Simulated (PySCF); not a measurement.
Saddle-point search of SiPH$_{5}$F (charge +1) (part 1 of 2)

System: SiPH$_{5}$F, charge +1.
Method: HF/def2-SVP, RHF, dispersion D4 (PySCF 2.14.0).

Figures and captions count atoms from 1; the log counts them from 0 in places.

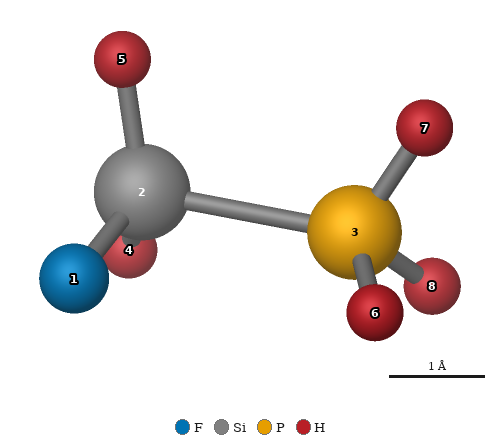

The starting structure (ball-and-stick view, seen at a tilt; atoms are numbered from 1 in the order of the input). Bond lengths as drawn: F–Si 1.59 Å, H–P 1.38 Å, H–Si 1.45 Å and P–Si 2.36 Å.

**Results in brief**

```tsv
quantity	value
outcome	converged
total energy	−731.550927 hartree
dispersion energy	−0.015267 hartree
basis functions	75
HOMO	−18.57 eV
LUMO	−2.54 eV
hardware	1 thread of Arm Neoverse V2, 24 GiB of memory available, shared host
wall time	27 s
peak memory	0.51 GiB
```

**Remarks**

The record of the run, not the program, notes: dipole of an ion depends on the origin.

**Input file (job.py)**
```python
from pyscf import gto, scf
from pyscf.geomopt.geometric_solver import kernel as optimise

mol = gto.Mole()
mol.atom = [
    ('F', (-0.336382, 2.106055, -0.389583)),
    ('Si', (-0.534500, 0.647880, -0.981780)),
    ('P', (0.511240, -0.571550, 0.741360)),
    ('H', (-1.932779, 0.277636, -0.890517)),
    ('H', (0.330187, 0.470287, -2.130692)),
    ('H', (1.041920, 0.144780, 1.792720)),
    ('H', (1.590120, -1.337250, 0.363260)),
    ('H', (-0.256330, -1.497690, 1.414240)),
]
mol.basis = 'def2-svp'
mol.verbose = 3
mol.max_memory = 1860
mol.charge = 1
mol.spin = 0
mol.build()

calc0 = scf.RHF(mol)
calc0 = calc0.density_fit(auxbasis='cc-pvdz-jkfit')
calc0.disp = 'd4'
converged, mol_eq = optimise(calc0, maxsteps=60, transition=True, hessian=True)
print('converged:', converged)
print(mol_eq.tostring())

calc0.reset(mol_eq)
mol = mol_eq
calc0.kernel()
e_final = calc0.e_tot
print('Final energy', e_final)
```

Command:
```bash
OMP_NUM_THREADS=1 python job.py
```

**Output**
```
converged SCF energy = -731.546372905279

WARN: DFTD4 does not support analytical Hessian, using finite difference.

WARN: Mole.unit (angstrom) is changed to Bohr

#|     Arguments passed to driver run_optimizer():      |#
customengine              <pyscf.geomopt.geometric_solver.PySCFEngine object>
maxiter                   60
transition                True
----------------------------------------------------------
 Transition state optimization requested.
Custom engine selected.
Requested bond order-based connectivity but it is not available in the current engine
Bonds will be generated from interatomic distances less than 1.20 times sum of covalent radii
24 internal coordinates being used (instead of 24 Cartesians)
Internal coordinate system (atoms numbered from 1):
Distance 1-2
Distance 2-3
Distance 2-4
Distance 2-5
Distance 3-6
Distance 3-7
Distance 3-8
Angle 1-2-3
Angle 1-2-4
Angle 1-2-5
Angle 3-2-4
Angle 3-2-5
Angle 4-2-5
Angle 2-3-6
Angle 2-3-7
Angle 2-3-8
Angle 6-3-7
Angle 6-3-8
Angle 7-3-8
Dihedral 1-2-3-6
Dihedral 1-2-3-7
Dihedral 1-2-3-8
Dihedral 4-2-3-6
Dihedral 4-2-3-7
Dihedral 4-2-3-8
Dihedral 5-2-3-6
Dihedral 5-2-3-7
Dihedral 5-2-3-8
Translation-X 1-8
Translation-Y 1-8
Translation-Z 1-8
Rotation-A 1-8
Rotation-B 1-8
Rotation-C 1-8
<class 'geometric.internal.Distance'> : 7
<class 'geometric.internal.Angle'> : 12
<class 'geometric.internal.Dihedral'> : 9
<class 'geometric.internal.TranslationX'> : 1
<class 'geometric.internal.TranslationY'> : 1
<class 'geometric.internal.TranslationZ'> : 1
<class 'geometric.internal.RotationA'> : 1
<class 'geometric.internal.RotationB'> : 1
<class 'geometric.internal.RotationC'> : 1
> ===== Optimization Info: ====
> Job type: Transition state optimization
> Maximum number of optimization cycles: 60
> Initial / maximum trust radius (Angstrom): 0.010 / 0.030
> Convergence Criteria:
> Will converge when all 5 criteria are reached:
>  |Delta-E| < 1.00e-06
>  RMS-Grad  < 3.00e-04
>  Max-Grad  < 4.50e-04
>  RMS-Disp  < 1.20e-03
>  Max-Disp  < 1.80e-03
> === End Optimization Info ===

Geometry optimization cycle 1
Cartesian coordinates (Angstrom)
 Atom        New coordinates             dX        dY        dZ
   F  -0.336382   2.106055  -0.389583    0.000000  0.000000  0.000000
  Si  -0.534500   0.647880  -0.981780    0.000000  0.000000  0.000000
   P   0.511240  -0.571550   0.741360    0.000000  0.000000  0.000000
   H  -1.932779   0.277636  -0.890517    0.000000  0.000000  0.000000
   H   0.330187   0.470287  -2.130692    0.000000  0.000000  0.000000
   H   1.041920   0.144780   1.792720    0.000000 -0.000000 -0.000000
   H   1.590120  -1.337250   0.363260    0.000000  0.000000  0.000000
   H  -0.256330  -1.497690   1.414240    0.000000  0.000000  0.000000

WARN: Mole.unit (angstrom) is changed to Bohr

converged SCF energy = -731.54637290527
--------------- DFRHF_Scanner gradients ---------------
         x                y                z
0 F    -0.0007081055    -0.0018938855    -0.0012146751
1 Si    -0.0027864831    -0.0125389467    -0.0093571632
2 P    -0.0029956467     0.0065005766    -0.0050873744
3 H     0.0019880912     0.0057481468     0.0050243243
4 H     0.0020059179     0.0058259551     0.0047105169
5 H    -0.0010325073    -0.0137825531    -0.0033588021
6 H    -0.0083281441     0.0046704235     0.0096748278
7 H     0.0118568776     0.0054702834    -0.0003916541
----------------------------------------------
cycle 1: E = -731.546372905  dE = -731.546  norm(grad) = 0.0318647
>> Using Hessian data provided via params...
>> Initial Cartesian Hessian Eigenvalues
Hessian Eigenvalues:  -6.073e-03 -1.240e-03 -8.949e-04 -6.062e-04 -2.680e-09  1.967e-09  2.516e-09
 5.746e-03  7.003e-03  2.747e-02  3.104e-02  3.333e-02    .....    6.560e-01  6.705e-01  8.855e-01

== Summary of harmonic free energy analysis ==
Note: Rotational symmetry is set to 1 regardless of true symmetry
1 Imaginary Frequencies (cm^-1): 377.817i
Note: Free energy does not include contribution from imaginary mode(s)

Free energy contributions calculated at @ 300.00 K:
Zero-point vibrational energy:                                   32.1160 kcal/mol
H   (Trans + Rot + Vib = Tot):   1.4904 +   0.8942 +   1.2360 =   3.6206 kcal/mol
S   (Trans + Rot + Vib = Tot):  39.2230 +  25.1773 +   6.4819 =  70.8822 cal/mol/K
TS  (Trans + Rot + Vib = Tot):  11.7669 +   7.5532 +   1.9446 =  21.2646 kcal/mol

Ground State Electronic Energy    : E0                        =  -731.54637291 au (   -459052.2797 kcal/mol)
Free Energy Correction (Harmonic) : ZPVE + [H-TS]_T,R,V       =     0.02306253 au (        14.4720 kcal/mol)
Gibbs Free Energy (Harmonic)      : E0 + ZPVE + [H-TS]_T,R,V  =  -731.52331038 au (   -459037.8078 kcal/mol)

Step    0 : Gradient = 1.127e-02/1.589e-02 (rms/max) Energy = -731.5463729053
Hessian Eigenvalues:  -5.584e-04 -2.408e-08 -1.334e-08  1.790e-08  2.137e-08  4.638e-08  6.056e-08
 3.051e-02  3.142e-02  4.548e-02  6.621e-02  8.012e-02    .....    2.852e-01  2.889e-01  4.368e-01

Geometry optimization cycle 2
Cartesian coordinates (Angstrom)
 Atom        New coordinates             dX        dY        dZ
   F  -0.329040   2.107499  -0.385520    0.007342  0.001444  0.004063
  Si  -0.532716   0.648610  -0.976851    0.001784  0.000730  0.004929
   P   0.513351  -0.574693   0.744232    0.002111 -0.003143  0.002872
   H  -1.932720   0.277038  -0.887940    0.000059 -0.000598  0.002577
   H   0.326916   0.462130  -2.130624   -0.003271 -0.008157  0.000068
   H   1.035457   0.161043   1.793874   -0.006463  0.016263  0.001154
   H   1.599274  -1.336078   0.353906    0.009154  0.001172 -0.009354
   H  -0.267047  -1.505400   1.407930   -0.010717 -0.007710 -0.006310
converged SCF energy = -731.547584524252
--------------- DFRHF_Scanner gradients ---------------
         x                y                z
0 F    -0.0005253523    -0.0009991073    -0.0007637388
1 Si    -0.0028138869    -0.0118415196    -0.0088734286
2 P    -0.0036722891     0.0071096645    -0.0056299986
3 H     0.0013072362     0.0051036972     0.0047884587
4 H     0.0023724573     0.0052408745     0.0039535287
5 H    -0.0001065525    -0.0107850789    -0.0015117235
6 H    -0.0055863880     0.0027741979     0.0075693583
7 H     0.0090247754     0.0033972718     0.0004675438
----------------------------------------------
cycle 2: E = -731.547584524  dE = -0.00121162  norm(grad) = 0.0270536
Step    1 : Displace = 1.062e-02/1.754e-02 (rms/max) Trust = 1.000e-02 (=) Grad = 9.565e-03/1.506e-02 (rms/max) E (change) = -731.5475845243 (-1.212e-03) Quality = 1.000
Hessian Eigenvalues:  -4.231e-04 -2.405e-08 -1.331e-08  1.868e-08  2.164e-08  5.724e-08  6.226e-08
 3.051e-02  3.142e-02  4.557e-02  6.621e-02  8.016e-02    .....    2.848e-01  2.874e-01  4.368e-01

Geometry optimization cycle 3
Cartesian coordinates (Angstrom)
 Atom        New coordinates             dX        dY        dZ
   F  -0.315941   2.109054  -0.381687    0.013099  0.001555  0.003833
  Si  -0.530141   0.649582  -0.969627    0.002575  0.000972  0.007224
   P   0.516245  -0.579109   0.748261    0.002894 -0.004416  0.004029
   H  -1.932524   0.278833  -0.882887    0.000196  0.001795  0.005053
   H   0.319360   0.448730  -2.131077   -0.007556 -0.013400 -0.000454
   H   1.022673   0.180201   1.795738   -0.012784  0.019158  0.001864
   H   1.611878  -1.330212   0.343718    0.012604  0.005865 -0.010188
   H  -0.278075  -1.516931   1.396570   -0.011028 -0.011531 -0.011360
converged SCF energy = -731.548747732516
--------------- DFRHF_Scanner gradients ---------------
         x                y                z
0 F    -0.0003659685    -0.0003252055    -0.0004058863
1 Si    -0.0027597524    -0.0105250319    -0.0079924331
2 P    -0.0037258592     0.0069178121    -0.0052669512
3 H     0.0006434108     0.0043205878     0.0043734565
4 H     0.0026408642     0.0044983081     0.0030963998
5 H     0.0005966633    -0.0075531656    -0.0000599641
6 H    -0.0031180274     0.0011121968     0.0052658906
7 H     0.0060886692     0.0015544982     0.0009894879
----------------------------------------------
cycle 3: E = -731.548747733  dE = -0.00116321  norm(grad) = 0.0219938
Step    2 : Displace = 1.489e-02/2.321e-02 (rms/max) Trust = 1.414e-02 (+) Grad = 7.776e-03/1.350e-02 (rms/max) E (change) = -731.5487477325 (-1.163e-03) Quality = 0.999
Hessian Eigenvalues:  -4.394e-04 -2.396e-08 -1.326e-08  1.946e-08  2.232e-08  6.010e-08  1.739e-07
 3.051e-02  3.142e-02  4.562e-02  6.621e-02  8.019e-02    .....    2.842e-01  2.866e-01  4.368e-01

Geometry optimization cycle 4
Cartesian coordinates (Angstrom)
 Atom        New coordinates             dX        dY        dZ
   F  -0.296218   2.110926  -0.374921    0.019723  0.001872  0.006766
  Si  -0.525174   0.651533  -0.957551    0.004967  0.001951  0.012076
   P   0.520952  -0.585937   0.754455    0.004707 -0.006828  0.006193
   H  -1.929984   0.280221  -0.878215    0.002540  0.001388  0.004672
   H   0.304894   0.428831  -2.131749   -0.014467 -0.019899 -0.000671
   H   1.002042   0.205423   1.796115   -0.020631  0.025222  0.000378
   H   1.628217  -1.319511   0.331908    0.016340  0.010701 -0.011810
   H  -0.291253  -1.531339   1.378968   -0.013179 -0.014408 -0.017602
converged SCF energy = -731.54992747514
--------------- DFRHF_Scanner gradients ---------------
         x                y                z
0 F    -0.0002255259     0.0000731355    -0.0001697634
1 Si    -0.0023858566    -0.0079371862    -0.0061762526
2 P    -0.0027040529     0.0052373970    -0.0033638677
3 H     0.0000379809     0.0031717516     0.0034706181
4 H     0.0025306547     0.0033470092     0.0020195238
5 H     0.0008413896    -0.0038795497     0.0006990395
6 H    -0.0010663090    -0.0001101577     0.0026165069
7 H     0.0029717192     0.0000976003     0.0009041954
----------------------------------------------
cycle 4: E = -731.549927475  dE = -0.00117974  norm(grad) = 0.0151879
Step    3 : Displace = 2.130e-02/3.235e-02 (rms/max) Trust = 2.000e-02 (+) Grad = 5.370e-03/1.034e-02 (rms/max) E (change) = -731.5499274751 (-1.180e-03) Quality = 0.999
Hessian Eigenvalues:  -8.696e-04 -2.396e-08 -1.326e-08  1.950e-08  2.237e-08  6.011e-08  2.027e-07
 3.056e-02  3.141e-02  4.561e-02  6.621e-02  8.031e-02    .....    2.841e-01  2.866e-01  4.368e-01

Geometry optimization cycle 5
Cartesian coordinates (Angstrom)
 Atom        New coordinates             dX        dY        dZ
   F  -0.279451   2.116588  -0.347446    0.016767  0.005662  0.027474
  Si  -0.512571   0.661271  -0.933403    0.012602  0.009738  0.024148
   P   0.529568  -0.596953   0.761389    0.008616 -0.011015  0.006934
   H  -1.913214   0.261710  -0.896271    0.016770 -0.018511 -0.018056
   H   0.276113   0.408992  -2.132202   -0.028781 -0.019839 -0.000453
   H   0.989096   0.237187   1.782069   -0.012947  0.031763 -0.014046
   H   1.638383  -1.319535   0.317487    0.010166 -0.000024 -0.014420
   H  -0.314446  -1.529114   1.367388   -0.023193  0.002226 -0.011580
converged SCF energy = -731.550904406722
--------------- DFRHF_Scanner gradients ---------------
         x                y                z
0 F    -0.0000835320    -0.0000716695    -0.0000989635
1 Si    -0.0004696508    -0.0015516081    -0.0010516270
2 P    -0.0001639075     0.0006302688    -0.0000717926
3 H    -0.0000068395     0.0006739879     0.0006550372
4 H     0.0005352814     0.0007285952     0.0003975094
5 H     0.0000815288    -0.0002089806     0.0000272680
6 H    -0.0000513573    -0.0001253778     0.0000951430
7 H     0.0001584768    -0.0000752160     0.0000474256
----------------------------------------------
cycle 5: E = -731.550904407  dE = -0.000976932  norm(grad) = 0.00248101
Step    4 : Displace = 2.890e-02/3.710e-02 (rms/max) Trust = 2.828e-02 (+) Grad = 8.772e-04/1.932e-03 (rms/max) E (change) = -731.5509044067 (-9.769e-04) Quality = 0.984
Hessian Eigenvalues:  -8.762e-04 -2.396e-08 -1.326e-08  1.950e-08  2.237e-08  6.011e-08  2.027e-07
 3.070e-02  3.141e-02  4.546e-02  6.622e-02  8.100e-02    .....    2.841e-01  2.867e-01  4.370e-01

Geometry optimization cycle 6
Cartesian coordinates (Angstrom)
 Atom        New coordinates             dX        dY        dZ
   F  -0.292987   2.120000  -0.334997   -0.013536  0.003412  0.012449
  Si  -0.510136   0.666167  -0.929170    0.002436  0.004896  0.004233
   P   0.531272  -0.597480   0.761603    0.001704 -0.000528  0.000214
   H  -1.905308   0.245253  -0.911187    0.007906 -0.016457 -0.014916
   H   0.277966   0.417078  -2.129497    0.001853  0.008086  0.002706
   H   1.011317   0.237971   1.771678    0.022222  0.000784 -0.010391
   H   1.625024  -1.337838   0.310500   -0.013359 -0.018303 -0.006987
   H  -0.323675  -1.511002   1.380088   -0.009228  0.018111  0.012700
converged SCF energy = -731.55092770257
--------------- DFRHF_Scanner gradients ---------------
         x                y                z
0 F    -0.0000247504    -0.0000545467    -0.0000322106
1 Si     0.0000225149     0.0000038989     0.0000160109
2 P     0.0000747874    -0.0000920022     0.0000811280
3 H     0.0000492986     0.0000162547    -0.0000038545
4 H    -0.0000372480     0.0000302387     0.0000350887
5 H    -0.0000358342    -0.0000371946    -0.0000740871
6 H    -0.0000746613     0.0000535233     0.0000172346
7 H     0.0000258930     0.0000798278    -0.0000393101
```
